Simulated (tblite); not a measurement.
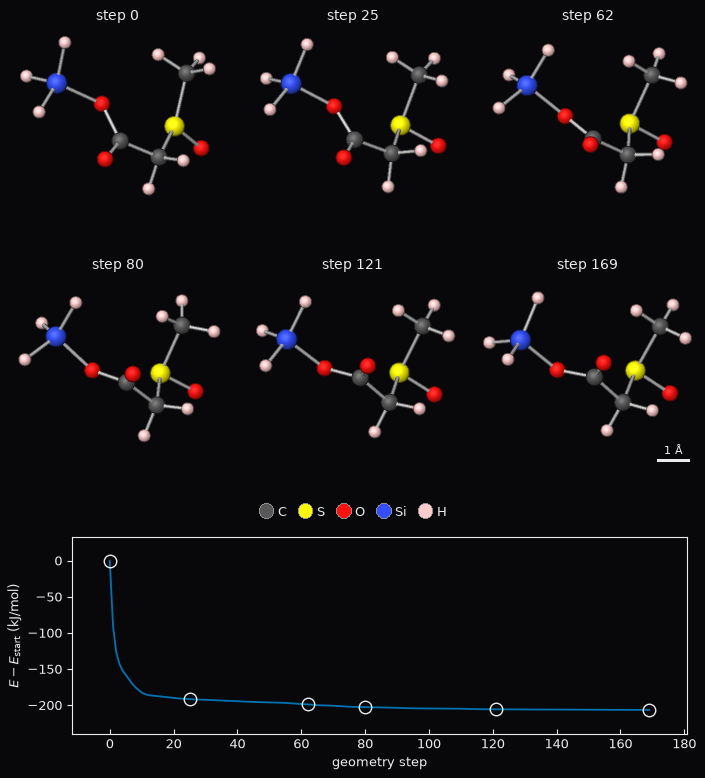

Frames of a relaxation of C$_{3}$H$_{8}$O$_{3}$SSi, marked on the history of the run. A ball-and-stick model, seen at a tilt.

Theory: GFN2-xTB geometry optimisation, gas phase in tblite 0.8.0. 

### Describe the path.

The atom that moves furthest after the best rigid fit is an O atom (1.70 Å). Largest moves by element: O 1.70 Å, H 0.68 Å, S 0.45 Å, C 0.43 Å, Si 0.33 Å. Some distances before and after: C–S 1.762 → 1.886 Å, C–S 1.761 → 1.843 Å, O–Si 1.747 → 1.667 Å, C–O 1.406 → 1.327 Å. Among the angles between lasting bonds that change: C–S–C 115.7° → 95.3°, C–S–O 117.1° → 105.7°, O–S–C 115.6° → 104.6°. Among other motions, groups turn about C–C by about 65°, O–Si by about 55°. After 169 geometry steps the energy has fallen by 206.5 kJ/mol. The run took 2.1 s on 1 thread of Intel(R) Xeon(R) Platinum 8259CL CPU @ 2.50GHz, on a shared host. From step 0 to 25: S and H atoms move most (0.42 Å), energy −191.7 kJ/mol. From step 25 to 62: an O atom moves most (0.63 Å), energy −7.16 kJ/mol. From step 62 to 80: an O atom moves most (0.72 Å), energy −3.96 kJ/mol. From step 80 to 121: an H atom moves most (0.59 Å), energy −2.91 kJ/mol. From step 121 to 169: an H atom moves most (0.47 Å), energy −0.87 kJ/mol.

| step | E − E(0), kJ/mol |
| --- | --- |
| 0 | 0.00 |
| 1 | -89.20 |
| 2 | -126.34 |
| 3 | -142.65 |
| 4 | -152.02 |
| 5 | -157.95 |
| 6 | -164.18 |
| 7 | -170.19 |
| 8 | -174.93 |
| 9 | -178.85 |
| 10 | -182.53 |
| 18 | -188.88 |
| 27 | -192.05 |
| 35 | -193.50 |
| 43 | -195.18 |
| 52 | -196.33 |
| 60 | -198.35 |
| 69 | -200.50 |
| 77 | -202.45 |
| 85 | -203.11 |
| 94 | -204.24 |
| 102 | -204.54 |
| 110 | -204.88 |
| 119 | -205.60 |
| 127 | -205.79 |
| 136 | -205.96 |
| 144 | -206.08 |
| 152 | -206.16 |
| 161 | -206.42 |
| 169 | -206.55 |
